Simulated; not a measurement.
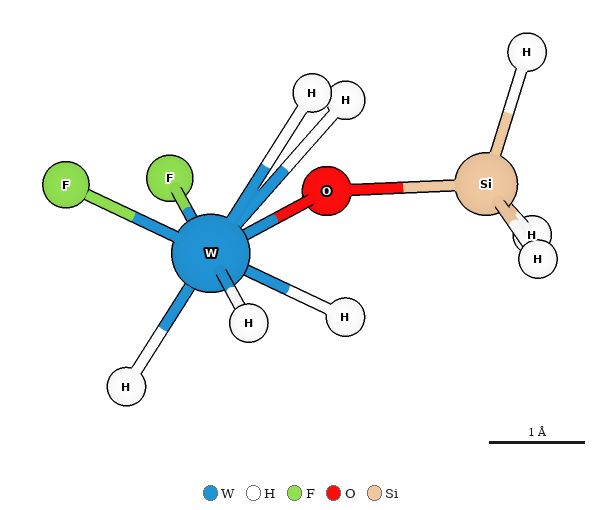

**Figure 1.** The input geometry (ball-and-stick view, seen at a tilt). Sticks mark near contacts.

Geometry relaxation, with input and output: WSiH₈OF₂ (part 1 of 2)

The run: geometry relaxation of WSiH₈OF₂. Method and program: RKS PBE0-D4/def2-SVP.

The input holds or restrains some coordinates. It belongs to a series of runs on one base structure; here: pulled along the bonds that form and break, towards end B.

The input:
```yaml
crystal:
  periodic: [false, false, false]
  atoms:
    - { symbol: W, position_ang: [0.0, 0.0, 0.0] }
    - { symbol: H, position_ang: [0.0, 0.0, 2.07] }
    - { symbol: H, position_ang: [1.72, 0.0, 0.0] }
    - { symbol: F, position_ang: [0.0, 1.85, 0.0] }
    - { symbol: F, position_ang: [-1.85, 0.0, 0.0] }
    - { symbol: H, position_ang: [0.0, -1.72, 0.0] }
    - { symbol: H, position_ang: [0.0, 0.0, -1.72] }
    - { symbol: O, position_ang: [1.4721, 1.5335, 0.7063] }
    - { symbol: Si, position_ang: [2.8411, 1.2047, 1.6229] }
    - { symbol: H, position_ang: [3.1475, -0.2207, 1.5472] }
    - { symbol: H, position_ang: [3.9699, 1.9726, 1.1056] }
    - { symbol: H, position_ang: [2.5972, 1.5762, 3.0136] }
    - { symbol: H, position_ang: [0.7317, 0.7622, 1.9256] }
basis:
  gaussian: { orbitals: def2-SVP }
hamiltonian:
  xc: pbe0
  dispersion: d4
relax:
  f_tol: 0.15
  max_steps: 25
  restrain:
    - { distance: [0, 7], at: 1.94, k: 30.0 }
    - { distance: [12, 1], at: 0.66, k: 30.0 }
    - { distance: [0, 1], at: 2.92, k: 30.0 }
    - { distance: [12, 7], at: 2.21, k: 30.0 }
output:
  orbitals: {}
```

Run as:
```bash
dft run input.yaml --threads 4 --pin off --max-ram 5120MiB --backend cpu --events-out ev --progress --plain --runs-dir out
```

Log:
```
The last accepted step is kept in [file] (removed where the run ends without a failure and the disk answers)
Engine: dft, x86_64-unknown-linux-gnu
Functional definition: PBE0
  parameter a = 0.25
  parameter kappa = 0.804
  parameter beta = 0.06672455060314922
  exchange = (1 - a)*pbe_x(kappa = kappa, mu = beta*pi^2/3) + a*exact_x
  correlation = pbe_c(beta = beta)
1385 factors; integrals over basis functions are off by at most 6.1e-4 eV
mean field evaluation 1: about -17274.8567 eV, gradient 7.6e1 eV
mean field evaluation 2: about -17000.5286 eV, gradient 3.0e2 eV
mean field evaluation 4: about -17284.3618 eV, gradient 3.8e1 eV
mean field evaluation 8: about -17286.9310 eV, gradient 4.6e-1 eV
mean field evaluation 16: about -17287.0190 eV, gradient 1.8e-3 eV
mean field -17287.01898222 eV, -635.2862300344 hartree, gradient 6.4e-5 eV, S^2 0.000000; 0 other end points of the search recorded, 0 dependent functions left out
the calculation of the forces begins
reference -17287.01903318 eV, -635.2862319070 hartree; 31, 31 occupied and 101, 101 virtual orbitals, 1385 factors
relax step   1: F+E_penalty+E_count = -17287.31003243 eV  Δ(F+E_penalty+E_count) = +0.000e0 eV  max|allowed force component| = 1.159e1 eV/Å  E_restraint = 19.85681853 eV  max|allowed force component, restraints' pulls added| = 2.420e1 eV/Å  Δτ_max = 0.0000 Å  (38 SCF iters, accepted)
  distance W 0 - O 7 = 2.2400 Å
  distance H 12 - H 1 = 1.0664 Å
  distance W 0 - H 1 = 2.0700 Å
  distance H 12 - O 7 = 1.6217 Å
these checks for a lower state are left out or cut short: starts, cluster_reference, orbital_swaps, neighbouring_geometries, increment
1385 factors; integrals over basis functions are off by at most 6.2e-4 eV
mean field evaluation 32: about -17289.5893 eV, gradient 1.5e-5 eV
mean field -17289.58929916 eV, -635.3806874397 hartree, gradient 1.5e-5 eV, S^2 0.000000; 0 other end points of the search recorded, 0 dependent functions left out
[... from here on the field's lines of each further geometry are left out, up to the last ...]
relax step   2: F+E_penalty+E_count = -17289.86346601 eV  Δ(F+E_penalty+E_count) = -2.553e0 eV  max|allowed force component| = 8.223e0 eV/Å  E_restraint = 7.91572328 eV  max|allowed force component, restraints' pulls added| = 1.450e1 eV/Å  Δτ_max = 0.1949 Å  (50 SCF iters, accepted)
relax step   3: F+E_penalty+E_count = -17291.90870599 eV  Δ(F+E_penalty+E_count) = -2.045e0 eV  max|allowed force component| = 4.588e0 eV/Å  E_restraint = 1.30787540 eV  max|allowed force component, restraints' pulls added| = 7.619e0 eV/Å  Δτ_max = 0.1942 Å  (49 SCF iters, accepted)
relax step   4: F+E_penalty+E_count = -17293.76606917 eV  Δ(F+E_penalty+E_count) = -1.857e0 eV  max|allowed force component| = 1.996e0 eV/Å  E_restraint = 0.07584036 eV  max|allowed force component, restraints' pulls added| = 1.996e0 eV/Å  Δτ_max = 0.1949 Å  (43 SCF iters, accepted)
relax step   5: F+E_penalty+E_count = -17294.61271794 eV  Δ(F+E_penalty+E_count) = -8.466e-1 eV  max|allowed force component| = 1.228e0 eV/Å  E_restraint = 0.05557635 eV  max|allowed force component, restraints' pulls added| = 1.177e0 eV/Å  Δτ_max = 0.1949 Å  (43 SCF iters, accepted)
relax step   6: F+E_penalty+E_count = -17295.17167126 eV  Δ(F+E_penalty+E_count) = -5.590e-1 eV  max|allowed force component| = 1.075e0 eV/Å  E_restraint = 0.06521935 eV  max|allowed force component, restraints' pulls added| = 8.209e-1 eV/Å  Δτ_max = 0.1949 Å  (42 SCF iters, accepted)
relax step   7: F+E_penalty+E_count = -17295.69738166 eV  Δ(F+E_penalty+E_count) = -5.257e-1 eV  max|allowed force component| = 1.083e0 eV/Å  E_restraint = 0.07716168 eV  max|allowed force component, restraints' pulls added| = 8.237e-1 eV/Å  Δτ_max = 0.1952 Å  (39 SCF iters, accepted)
relax step   8: F+E_penalty+E_count = -17296.18376666 eV  Δ(F+E_penalty+E_count) = -4.864e-1 eV  max|allowed force component| = 1.109e0 eV/Å  E_restraint = 0.09300302 eV  max|allowed force component, restraints' pulls added| = 1.089e0 eV/Å  Δτ_max = 0.1951 Å  (39 SCF iters, accepted)
relax step   9: F+E_penalty+E_count = -17296.59936146 eV  Δ(F+E_penalty+E_count) = -4.156e-1 eV  max|allowed force component| = 1.616e0 eV/Å  E_restraint = 0.07833545 eV  max|allowed force component, restraints' pulls added| = 8.582e-1 eV/Å  Δτ_max = 0.2000 Å  (41 SCF iters, accepted)
relax step  10: F+E_penalty+E_count = -17296.87380668 eV  Δ(F+E_penalty+E_count) = -2.744e-1 eV  max|allowed force component| = 1.274e0 eV/Å  E_restraint = 0.10307845 eV  max|allowed force component, restraints' pulls added| = 4.141e-1 eV/Å  Δτ_max = 0.2000 Å  (41 SCF iters, accepted)
relax step  11: F+E_penalty+E_count = -17296.95848546 eV  Δ(F+E_penalty+E_count) = -8.468e-2 eV  max|allowed force component| = 1.545e0 eV/Å  E_restraint = 0.11163892 eV  max|allowed force component, restraints' pulls added| = 4.738e-1 eV/Å  Δτ_max = 0.2000 Å  (35 SCF iters, accepted)
relax step  12: F+E_penalty+E_count = -17297.07160625 eV  Δ(F+E_penalty+E_count) = -1.131e-1 eV  max|allowed force component| = 1.290e0 eV/Å  E_restraint = 0.15278422 eV  max|allowed force component, restraints' pulls added| = 1.075e0 eV/Å  Δτ_max = 0.1955 Å  (35 SCF iters, accepted)
relax step  13: F+E_penalty+E_count = -17297.06968548 eV  Δ(F+E_penalty+E_count) = +1.921e-3 eV  max|allowed force component| = 1.467e0 eV/Å  E_restraint = 0.11305546 eV  max|allowed force component, restraints' pulls added| = 2.575e-1 eV/Å  Δτ_max = 0.1996 Å  (35 SCF iters, accepted)
relax step  14: F+E_penalty+E_count = -17297.08543459 eV  Δ(F+E_penalty+E_count) = -1.575e-2 eV  max|allowed force component| = 1.308e0 eV/Å  E_restraint = 0.10434193 eV  max|allowed force component, restraints' pulls added| = 1.694e-1 eV/Å  Δτ_max = 0.1032 Å  (36 SCF iters, accepted)
relax step  15: F+E_penalty+E_count = -17297.08776125 eV  Δ(F+E_penalty+E_count) = -2.327e-3 eV  max|allowed force component| = 1.381e0 eV/Å  E_restraint = 0.10334420 eV  max|allowed force component, restraints' pulls added| = 1.721e-1 eV/Å  Δτ_max = 0.0380 Å  (37 SCF iters, accepted)
the calculation of the forces begins
reference -17296.83799258 eV, -635.6470720093 hartree; 31, 31 occupied and 101, 101 virtual orbitals, 1383 factors
relax step  16: F+E_penalty+E_count = -17297.08821532 eV  Δ(F+E_penalty+E_count) = -4.541e-4 eV  max|allowed force component| = 1.435e0 eV/Å  E_restraint = 0.10267729 eV  max|allowed force component, restraints' pulls added| = 1.208e-1 eV/Å  Δτ_max = 0.0204 Å  (38 SCF iters, accepted)
```

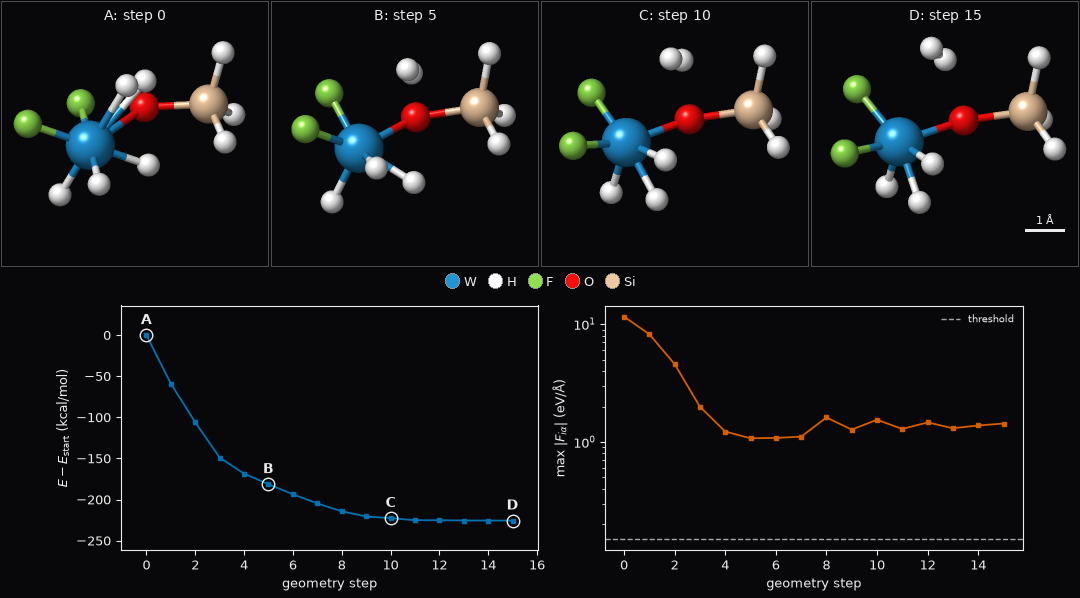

**Figure 2.** Frames of the restrained relaxation (ball-and-stick view, seen at a tilt) above the curves, on which the letters mark them (the first geometry is step 0 here and step 1 in the log).

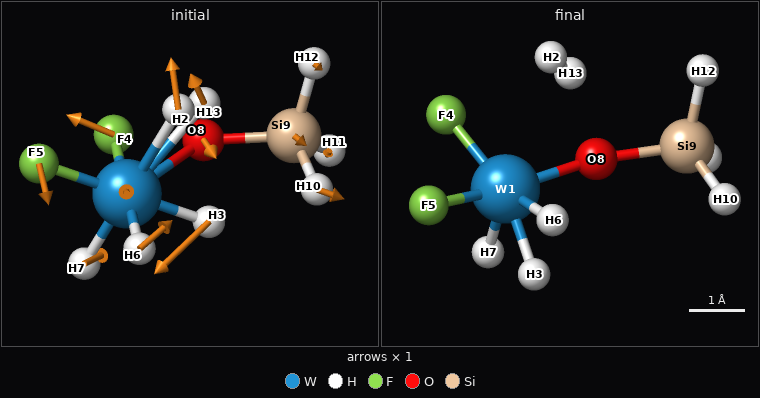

**Figure 3.** Before (left) and after (right) the restrained relaxation, at one scale (ball-and-stick view, seen at a tilt). The orange arrows give the displacements, at true length. The largest move after the best rigid fit is that of H3, 1.54 Å. By element the largest moves are H 1.54 Å, F 0.99 Å, O 0.56 Å, W 0.41 Å, Si 0.31 Å. Among the contacts that change: W1–H2 2.070 → 2.919 Å, W1–H13 2.196 → 2.585 Å, W1–O8 2.240 → 1.887 Å, H2–H13 1.066 → 0.722 Å. New bonds form: H2–H13 (1.07 → 0.72 Å). Bonds break: W1–H2 (2.07 → 2.92 Å). Among the angles that change: H3–W1–F5 180.0° → 86.6°, H3–W1–F4 90.0° → 158.2°, F4–W1–O8 46.8° → 98.8°. The energy falls by 225.5 kcal/mol in 15 geometry steps. The largest force component goes from 12 to 1.4 eV/Å. (Atoms are counted from 1 in the order of the input.)

```
  distance W 0 - O 7 = 1.8866 Å
  distance H 12 - H 1 = 0.7220 Å
  distance W 0 - H 1 = 2.9186 Å
  distance H 12 - O 7 = 2.2223 Å
1383 factors; integrals over basis functions are off by at most 1.8e-3 eV
mean field -17296.83794091 eV, -635.6470701106 hartree, gradient 2.6e-5 eV, S^2 0.000000; 1 other end points of the search recorded, 0 dependent functions left out
the calculation of the forces begins
reference -17296.83799258 eV, -635.6470720093 hartree; 31, 31 occupied and 101, 101 virtual orbitals, 1383 factors
Total energy: -17297.08826699 eV, -635.6562694244 hartree
Atom 0 at     0.096147     0.356753    -0.136645 Å, force     1.269955     0.606092     0.796110 eV/Å
Atom 1 at    -0.410993     0.595993     2.727588 Å, force    -1.434665    -0.525442     0.722033 eV/Å
Atom 2 at     0.900473    -0.960224    -0.873405 Å, force     0.005093    -0.009907    -0.004265 eV/Å
Atom 3 at    -0.999967     1.932853    -0.002815 Å, force     0.020238    -0.012072     0.002870 eV/Å
Atom 4 at    -1.469560    -0.562395    -0.458637 Å, force    -0.000503    -0.015696    -0.000682 eV/Å
Atom 5 at     0.552806    -1.158861     0.483680 Å, force    -0.011489     0.000371    -0.002890 eV/Å
Atom 6 at     0.587106     0.620554    -1.707138 Å, force     0.005011    -0.002548    -0.008186 eV/Å
Atom 7 at     1.642248     1.005128     0.728455 Å, force    -1.034030    -0.543724    -0.998481 eV/Å
Atom 8 at     3.093174     1.062761     1.598544 Å, force    -0.022879     0.016127    -0.012925 eV/Å
Atom 9 at     3.691538    -0.299246     1.611866 Å, force     0.002786     0.000880     0.002169 eV/Å
Atom 10 at     3.983910     2.036643     0.914296 Å, force    -0.002036     0.002734     0.001237 eV/Å
Atom 11 at     2.766943     1.510941     2.980441 Å, force     0.000580    -0.000349    -0.001387 eV/Å
Atom 12 at     0.195675     0.817600     2.404969 Å, force     1.201938     0.483534    -0.495604 eV/Å
Dipole moment:     0.730988    -0.044644     0.422800 e Å
```

Trajectory as extended XYZ (Å, eV, eV/Å), 16 frames, from step=1 to step=16:
```
13
Properties=species:S:1:pos:R:3:forces:R:3 step=1 energy=-17287.31003
W     0.0000    0.0000    0.0000    2.2424   4.9209   0.8077
H     0.0000    0.0000    2.0700    1.7120   1.6254   0.3472
H     1.7200    0.0000    0.0000    0.5395  -2.4932  -1.4742
F     0.0000    1.8500    0.0000  -11.5911   3.4839  -5.8937
F    -1.8500    0.0000    0.0000   -1.2260  -1.1624  -0.0557
H     0.0000   -1.7200    0.0000    0.0058  -0.6348   0.0675
H     0.0000    0.0000   -1.7200    0.4169  -0.3029   0.2081
O     1.4721    1.5335    0.7063    7.9584  -3.7022   5.3818
Si    2.8411    1.2047    1.6229    1.4310   0.2979   0.0738
H     3.1475   -0.2207    1.5472    0.2364  -0.6727   0.1702
H     3.9699    1.9726    1.1056    0.5028   0.3752  -0.1868
H     2.5972    1.5762    3.0136   -0.1497   0.1248   0.7180
H     0.7317    0.7622    1.9256   -2.0783  -1.8598  -0.1639
13
Properties=species:S:1:pos:R:3:forces:R:3 step=2 energy=-17289.86347
W     0.0504    0.0819   -0.1291    1.9885   3.5530   1.8589
H     0.0555    0.0561    2.2482    0.7514   0.7812  -0.1706
H     1.7304   -0.0274   -0.0189    0.6595  -2.8222  -0.5047
F    -0.0904    1.8949   -0.0530   -8.2226   3.3966  -2.8798
F    -1.8452   -0.0122   -0.0023    0.4080  -1.0541   0.3365
H     0.0011   -1.7194   -0.0008   -0.0846   0.5788   0.5732
H     0.0051   -0.0024   -1.7292    0.3820  -0.1154  -1.8671
O     1.5199    1.5040    0.6472    4.3480  -3.0389   1.8127
Si    2.8562    1.2047    1.6228    0.5780  -0.0109  -0.2465
H     3.1510   -0.2271    1.5496    0.3142  -0.5821   0.2097
H     3.9771    1.9769    1.1037    0.5585   0.4106  -0.1652
H     2.5953    1.5774    3.0191   -0.2086   0.1438   0.4608
H     0.6231    0.6512    2.0140   -1.4723  -1.2404   0.5821
13
Properties=species:S:1:pos:R:3:forces:R:3 step=3 energy=-17291.90871
W     0.1369    0.1955   -0.2598   -0.3111   1.0194   3.0780
H     0.0742    0.0709    2.4068   -1.3978  -1.5570   0.7119
H     1.7539   -0.1065   -0.0117    0.1351  -2.7278  -0.1970
F    -0.2275    1.9694   -0.0683   -4.5884   2.0092  -0.7667
F    -1.7977   -0.0359    0.0142    2.0644  -0.3301   0.0787
H    -0.0025   -1.6796    0.0259    0.3063   1.7074   0.4950
H     0.0149    0.0007   -1.8056    0.4343  -0.0035  -3.0440
O     1.5673    1.4439    0.5331    1.9162  -1.3666   0.5093
Si    2.8557    1.2009    1.6050    0.1662  -0.0703  -0.4225
H     3.1600   -0.2377    1.5552    0.2708  -0.4383   0.1758
H     3.9864    1.9844    1.1005    0.3747   0.3115  -0.1206
H     2.5875    1.5809    3.0176   -0.3045   0.1263  -0.0110
H     0.5204    0.5717    2.1583    0.9338   1.3199  -0.4869
13
Properties=species:S:1:pos:R:3:forces:R:3 step=4 energy=-17293.76607
W     0.1629    0.2666   -0.3067    0.1521  -0.1122   1.0210
H     0.0723    0.0708    2.5590   -1.3037  -1.5603   1.0203
H     1.7247   -0.2990   -0.0048   -0.7239  -1.9960  -0.5033
F    -0.4018    2.0158   -0.0399   -1.8882   0.6091  -0.1528
F    -1.6862   -0.0568    0.0239    0.6878  -0.2562   0.0503
H     0.0469   -1.5066    0.0752    0.3383   1.3574   0.4412
H     0.0725    0.0326   -1.9396    0.5427   0.2923  -1.0452
O     1.5735    1.3767    0.4766    1.2563   0.2616   0.6845
Si    2.8607    1.1862    1.5725   -0.1392  -0.0167  -0.3736
H     3.1812   -0.2603    1.5668    0.2090  -0.2358   0.0725
H     3.9971    1.9979    1.0909    0.1354   0.1451  -0.1281
H     2.5609    1.5857    2.9872   -0.2514   0.0738  -0.2620
H     0.4648    0.5488    2.2100    0.9847   1.4379  -0.8247
```

Run time: the PBE0-D4/def2-SVP relaxation behind this (13 atoms in its input) took 33 s on 4 threads of Intel Xeon 6975P-C (Granite Rapids), with a peak memory of 0.36 GiB. The host was shared, so the time is rough. The program was a development build.
